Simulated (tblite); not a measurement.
# Geometry relaxation, with input and output: C2H12OSSi3 (part 1 of 2)

- system: C2H12OSSi3
- method: GFN2-xTB geometry optimisation, gas phase (tblite 0.8.0)

It belongs to a series of runs on one base structure; here: H on C replaced by CH3.

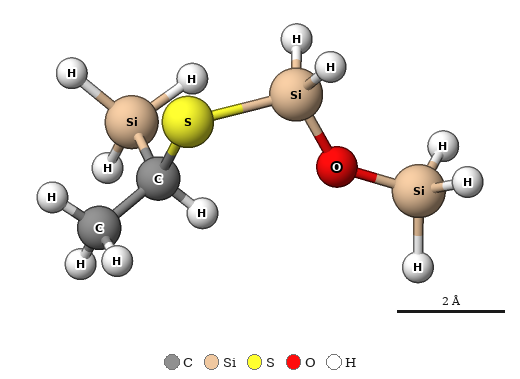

The structure as given in the input (ball-and-stick view, seen at a tilt). Bond lengths as drawn: C–C 1.54 Å, C–H 1.09 to 1.10 Å, C–S 1.84 Å, C–Si 1.86 Å, H–Si 1.47 to 1.49 Å, O–Si 1.65 to 1.66 Å and S–Si 2.14 Å.

## Input file
```
{"job": {"kind": "relax", "xc": "GFN2-xTB", "basis": "xTB"}, "charge": 0, "multiplicity": 1}
C     -1.954600    -1.307700     1.552600
C     -1.231400    -0.505700     0.461100
Si    -2.239300    -0.200200    -1.071500
S     -0.701700     1.094800     1.197900
Si     1.018300     1.707500     0.088500
O      1.980500     0.387400    -0.130300
Si     3.468400     0.047200    -0.774700
H     -2.862700    -0.788900     1.906900
H     -2.267100    -2.289100     1.173900
H     -1.322000    -1.487700     2.425300
H     -0.339100    -1.085300     0.189500
H     -2.670900    -1.496100    -1.667800
H     -1.452400     0.526400    -2.089500
H     -3.468700     0.590600    -0.777000
H      0.568800     2.225700    -1.233300
H      1.737000     2.765400     0.842400
H      4.514800     0.803800    -0.039100
H      3.728000    -1.415800    -0.654700
H      3.484400     0.437100    -2.195200
```

The first line tells a small driver script what to run in tblite; the rest is the geometry in Å.

Launch command:
```bash
OMP_NUM_THREADS=1 python <driver script> task.json out
```

## Output
```
step      E/eV     max force
  0    -626.62793    1.658
  1    -626.70809    0.570
  2    -626.74957    0.377
  3    -626.76411    0.319
  4    -626.77840    0.286
  5    -626.78731    0.268
  6    -626.79574    0.231
  7    -626.80354    0.210
  8    -626.80973    0.198
  9    -626.81344    0.151
 10    -626.81572    0.114
 11    -626.81775    0.136
 12    -626.82015    0.156
 13    -626.82239    0.177
 14    -626.82399    0.131
 15    -626.82492    0.064
 16    -626.82554    0.062
 17    -626.82619    0.083
 18    -626.82697    0.101
 19    -626.82776    0.087
 20    -626.82847    0.066
 21    -626.82919    0.101
 22    -626.83011    0.125
 23    -626.83131    0.117
 24    -626.83264    0.086
 25    -626.83385    0.074
 26    -626.83493    0.101
 27    -626.83605    0.110
 28    -626.83728    0.088
 29    -626.83849    0.081
 30    -626.83963    0.088
 31    -626.84084    0.112
 32    -626.84220    0.099
 33    -626.84361    0.086
 34    -626.84493    0.082
 35    -626.84619    0.092
 36    -626.84760    0.125
 37    -626.84929    0.156
 38    -626.85113    0.143
 39    -626.85301    0.100
 40    -626.85511    0.121
 41    -626.85758    0.113
 42    -626.86027    0.155
 43    -626.86310    0.157
 44    -626.86563    0.179
 45    -626.86392    0.355
 46    -626.87034    0.225
 47    -626.87241    0.098
 48    -626.87500    0.098
 49    -626.87665    0.115
 50    -626.87832    0.125
 51    -626.88035    0.102
 52    -626.88213    0.069
 53    -626.88359    0.124
 54    -626.88466    0.059
 55    -626.88557    0.095
 56    -626.88610    0.086
 57    -626.88710    0.081
 58    -626.88819    0.072
 59    -626.88888    0.059
 60    -626.88944    0.044
 61    -626.88991    0.042
 62    -626.89029    0.038
 63    -626.89057    0.035
 64    -626.89079    0.045
 65    -626.89103    0.034
 66    -626.89132    0.044
 67    -626.89171    0.042
 68    -626.89198    0.043
 69    -626.89221    0.037
 70    -626.89235    0.030
 71    -626.89245    0.019
 72    -626.89252    0.024
 73    -626.89262    0.034
 74    -626.89273    0.035
 75    -626.89284    0.024
 76    -626.89292    0.023
 77    -626.89298    0.023
 78    -626.89306    0.034
 79    -626.89317    0.048
 80    -626.89334    0.059
 81    -626.89359    0.063
 82    -626.89388    0.053
 83    -626.89414    0.034
 84    -626.89432    0.029
 85    -626.89444    0.025
 86    -626.89456    0.026
 87    -626.89471    0.023
 88    -626.89486    0.031
 89    -626.89499    0.034
 90    -626.89508    0.030
 91    -626.89516    0.020
 92    -626.89526    0.020
 93    -626.89535    0.025
 94    -626.89543    0.023
 95    -626.89551    0.021
 96    -626.89561    0.023
 97    -626.89577    0.029
 98    -626.89597    0.034
 99    -626.89614    0.035
100    -626.89627    0.031
101    -626.89639    0.033
102    -626.89655    0.039
103    -626.89674    0.041
104    -626.89691    0.034
105    -626.89705    0.030
106    -626.89720    0.033
107    -626.89742    0.045
108    -626.89769    0.042
109    -626.89790    0.025
110    -626.89799    0.019
111    -626.89803    0.015
112    -626.89807    0.018
113    -626.89814    0.019
114    -626.89823    0.024
115    -626.89829    0.024
116    -626.89832    0.013
117    -626.89833    0.012
118    -626.89835    0.010
119    -626.89839    0.014
120    -626.89844    0.016
121    -626.89850    0.017
122    -626.89854    0.013
123    -626.89857    0.011
124    -626.89859    0.010
125    -626.89863    0.017
126    -626.89869    0.019
127    -626.89875    0.014
128    -626.89881    0.016
129    -626.89886    0.019
130    -626.89894    0.022
131    -626.89902    0.025
132    -626.89911    0.018
133    -626.89918    0.021
134    -626.89924    0.024
135    -626.89931    0.027
136    -626.89939    0.027
137    -626.89946    0.019
138    -626.89951    0.019
139    -626.89955    0.019
140    -626.89960    0.016
141    -626.89967    0.020
142    -626.89974    0.028
143    -626.89984    0.033
144    -626.89996    0.046
145    -626.90017    0.051
146    -626.90047    0.040
147    -626.90068    0.027
148    -626.90079    0.023
149    -626.90089    0.028
150    -626.90098    0.024
151    -626.90119    0.033
152    -626.90133    0.035
153    -626.90155    0.040
154    -626.90177    0.031
155    -626.90196    0.041
156    -626.90161    0.105
157    -626.90232    0.046
158    -626.90257    0.034
159    -626.90314    0.052
160    -626.90354    0.105
161    -626.90422    0.075
162    -626.90497    0.061
163    -626.90575    0.137
164    -626.90645    0.104
165    -626.90744    0.069
166    -626.90787    0.089
167    -626.90854    0.049
168    -626.90938    0.054
169    -626.91012    0.079
170    -626.91100    0.077
171    -626.91171    0.053
172    -626.91225    0.047
173    -626.91251    0.048
174    -626.91281    0.038
175    -626.91330    0.048
176    -626.91367    0.048
177    -626.91418    0.039
178    -626.91460    0.037
179    -626.91483    0.035
180    -626.91527    0.048
181    -626.91573    0.053
182    -626.91619    0.055
183    -626.91655    0.038
184    -626.91685    0.060
185    -626.91714    0.056
186    -626.91751    0.056
187    -626.91794    0.058
188    -626.91838    0.050
189    -626.91883    0.044
190    -626.91919    0.040
191    -626.91944    0.032
192    -626.91963    0.040
193    -626.91982    0.032
194    -626.92007    0.040
195    -626.92041    0.048
196    -626.92077    0.046
197    -626.92113    0.044
198    -626.92157    0.047
199    -626.92198    0.047
200    -626.92233    0.052
201    -626.92260    0.043
202    -626.92279    0.029
203    -626.92294    0.022
204    -626.92303    0.018
205    -626.92309    0.021
206    -626.92314    0.017
207    -626.92319    0.019
208    -626.92325    0.017
209    -626.92330    0.016
210    -626.92336    0.018
211    -626.92341    0.017
212    -626.92345    0.017
213    -626.92348    0.015
214    -626.92352    0.012
215    -626.92355    0.011
216    -626.92357    0.009
```

## Trajectory as extended XYZ (Å, eV, eV/Å), 12 of the 217 frames kept, from step=0 to step=216
```
19
Properties=species:S:1:pos:R:3:forces:R:3 step=0 energy=-626.62793
C    -1.9546   -1.3077    1.5526   -0.4640  -0.0060   0.0520
C    -1.2314   -0.5057    0.4611    0.3430  -0.8890   0.8700
Si   -2.2393   -0.2002   -1.0715   -1.1540   0.2530  -1.1640
S    -0.7017    1.0948    1.1979    0.2520   0.2270   0.1290
Si    1.0183    1.7075    0.0885    0.3210  -0.0420  -0.2850
O     1.9805    0.3874   -0.1303    0.3500   0.4740  -0.3000
Si    3.4684    0.0472   -0.7747    0.0990  -0.1560   0.1580
H    -2.8627   -0.7889    1.9069    0.4460  -0.1020  -0.2290
H    -2.2671   -2.2891    1.1739    0.1030   0.2540  -0.0660
H    -1.3220   -1.4877    2.4253    0.0450   0.1700  -0.1710
H    -0.3391   -1.0853    0.1895    0.1000   0.3100   0.1300
H    -2.6709   -1.4961   -1.6678    0.1840   0.2750   0.2340
H    -1.4524    0.5264   -2.0895   -0.0440  -0.1160   0.2190
H    -3.4687    0.5906   -0.7770    0.4450  -0.2380   0.0200
H     0.5688    2.2257   -1.2333    0.2360  -0.2590   0.4050
H     1.7370    2.7654    0.8424   -0.3340  -0.5170  -0.1870
H     4.5148    0.8038   -0.0391   -0.4190  -0.1610  -0.1470
H     3.7280   -1.4158   -0.6547   -0.3730   0.5240   0.0930
H     3.4844    0.4371   -2.1952   -0.1350  -0.0010   0.2390
19
Properties=species:S:1:pos:R:3:forces:R:3 step=20 energy=-626.82847
C    -1.9419   -1.3094    1.5304    0.0000  -0.0030  -0.0240
C    -1.1958   -0.5330    0.4600    0.0420   0.0510   0.0040
Si   -2.2537   -0.1962   -1.0931    0.0360  -0.0160   0.0410
S    -0.6704    1.0782    1.2110    0.0060   0.0520   0.0020
Si    1.0064    1.6995    0.0620    0.0020  -0.0130   0.0010
O     1.9997    0.4460   -0.1938    0.0220   0.0120  -0.0150
Si    3.4647    0.0524   -0.7862    0.0130  -0.0060  -0.0120
H    -2.8216   -0.7548    1.8473   -0.0270  -0.0100  -0.0050
H    -2.2547   -2.2731    1.1349   -0.0190  -0.0480   0.0140
H    -1.3172   -1.4716    2.4074    0.0270  -0.0100  -0.0250
H    -0.2680   -1.0490    0.2079    0.0070  -0.0090  -0.0070
H    -2.6536   -1.5011   -1.6257   -0.0060  -0.0140  -0.0220
H    -1.4457    0.5242   -2.0783   -0.0140  -0.0070   0.0040
H    -3.4259    0.5841   -0.7045    0.0160   0.0070   0.0060
H     0.6064    2.1690   -1.2581   -0.0190   0.0470   0.0110
H     1.6663    2.6855    0.8973   -0.0100   0.0230  -0.0160
H     4.4753    0.8065   -0.0472   -0.0270  -0.0280   0.0200
H     3.5260   -1.3875   -0.5696   -0.0230   0.0070   0.0030
H     3.4940    0.4394   -2.1968   -0.0260  -0.0370   0.0190
19
Properties=species:S:1:pos:R:3:forces:R:3 step=39 energy=-626.85301
C    -1.8394   -1.3434    1.4831   -0.0200  -0.0320   0.0470
C    -1.0965   -0.5121    0.4528    0.0210  -0.0030   0.0730
Si   -2.1752   -0.2029   -1.0840   -0.0230   0.0150  -0.0200
S    -0.6700    1.1192    1.2285   -0.0300  -0.0290  -0.0130
Si    0.9341    1.8596    0.0440    0.0560  -0.0390  -0.0010
O     1.9189    0.6271   -0.3028    0.0260  -0.0800   0.0020
Si    3.3319   -0.0354   -0.7524    0.0130  -0.0290  -0.0020
H    -2.7452   -0.8296    1.7950   -0.0360  -0.0020  -0.0120
H    -2.1110   -2.3043    1.0505   -0.0160  -0.0290   0.0040
H    -1.2405   -1.5222    2.3734    0.0950   0.0310  -0.0020
H    -0.1459   -0.9900    0.2133    0.0320   0.0490  -0.0210
H    -2.6078   -1.4976   -1.6095    0.0010  -0.0660  -0.0090
H    -1.4131    0.5041   -2.1075    0.0520   0.0550  -0.0340
H    -3.3223    0.5762   -0.6328   -0.0590   0.0490  -0.0320
H     0.4992    2.3891   -1.2405   -0.0560   0.0210  -0.0040
H     1.6252    2.8087    0.8933   -0.0010   0.0490   0.0360
H     4.3925    0.6027    0.0262   -0.0280   0.0010  -0.0450
H     3.2034   -1.4574   -0.4378   -0.0570   0.0440  -0.0010
H     3.4519    0.2175   -2.1877    0.0300  -0.0060   0.0320
19
Properties=species:S:1:pos:R:3:forces:R:3 step=59 energy=-626.88888
C    -1.6159   -1.3969    1.4415   -0.0190   0.0090  -0.0110
C    -0.9845   -0.4559    0.4295    0.0010  -0.0290  -0.0100
Si   -2.0767   -0.1807   -1.1126    0.0150  -0.0010   0.0190
S    -0.6546    1.1647    1.2661   -0.0020  -0.0320  -0.0140
Si    0.8555    2.0469    0.0468    0.0290   0.0250  -0.0170
O     1.8660    0.9252   -0.5267   -0.0170  -0.0380  -0.0020
Si    3.0467   -0.1763   -0.6847    0.0210  -0.0250  -0.0130
H    -2.5735   -1.0033    1.7739    0.0030   0.0120   0.0320
H    -1.7843   -2.3715    0.9845    0.0310   0.0050   0.0190
H    -0.9756   -1.5211    2.3146   -0.0230   0.0070  -0.0340
H    -0.0019   -0.8393    0.1501    0.0180   0.0150  -0.0240
H    -2.4751   -1.5054   -1.6015    0.0060   0.0320  -0.0020
H    -1.2911    0.5189   -2.1308   -0.0120  -0.0080   0.0040
H    -3.2440    0.6105   -0.7254    0.0140  -0.0280   0.0000
H     0.2834    2.6490   -1.1485   -0.0010   0.0080  -0.0090
H     1.5771    2.9406    0.9322    0.0060   0.0140   0.0200
H     4.1798    0.2626    0.1265   -0.0290   0.0030  -0.0060
H     2.5119   -1.4550   -0.2156   -0.0060   0.0060   0.0100
H     3.3467   -0.2034   -2.1149   -0.0350   0.0260   0.0400
19
Properties=species:S:1:pos:R:3:forces:R:3 step=79 energy=-626.89317
C    -1.5704   -1.3994    1.4319    0.0060   0.0030   0.0060
C    -0.9595   -0.4545    0.4127    0.0070   0.0190   0.0080
Si   -2.0583   -0.1818   -1.1216   -0.0020   0.0040  -0.0100
S    -0.6551    1.1697    1.2537   -0.0040   0.0130  -0.0160
Si    0.8510    2.0753    0.0454   -0.0060  -0.0060   0.0140
O     1.8293    0.9347   -0.5454   -0.0170   0.0110  -0.0070
Si    2.9791   -0.2018   -0.6634    0.0290  -0.0380   0.0050
H    -2.5294   -1.0166    1.7731   -0.0060  -0.0050   0.0020
H    -1.7220   -2.3822    0.9885    0.0010   0.0050  -0.0110
H    -0.9206   -1.5031    2.2992    0.0020  -0.0080   0.0140
H     0.0277   -0.8187    0.1248   -0.0010   0.0010   0.0010
H    -2.4446   -1.5019   -1.6275    0.0040  -0.0020  -0.0030
H    -1.2827    0.5361   -2.1337   -0.0040   0.0050  -0.0060
H    -3.2337    0.5896   -0.7248   -0.0070  -0.0090   0.0070
H     0.2848    2.7031   -1.1393    0.0000   0.0030  -0.0090
H     1.5905    2.9484    0.9381   -0.0020  -0.0060   0.0120
H     4.1111    0.2220    0.1544    0.0040   0.0100   0.0030
H     2.4149   -1.4594   -0.1713   -0.0010   0.0030  -0.0010
H     3.2780   -0.2502   -2.0899   -0.0040  -0.0010  -0.0090
```

Cost: the GFN2-xTB geometry optimisation behind this (19 atoms in its input) took 3.8 s of wall time on one thread of Arm Neoverse N1, with a peak memory of 0.18 GiB. The host was shared with other jobs.
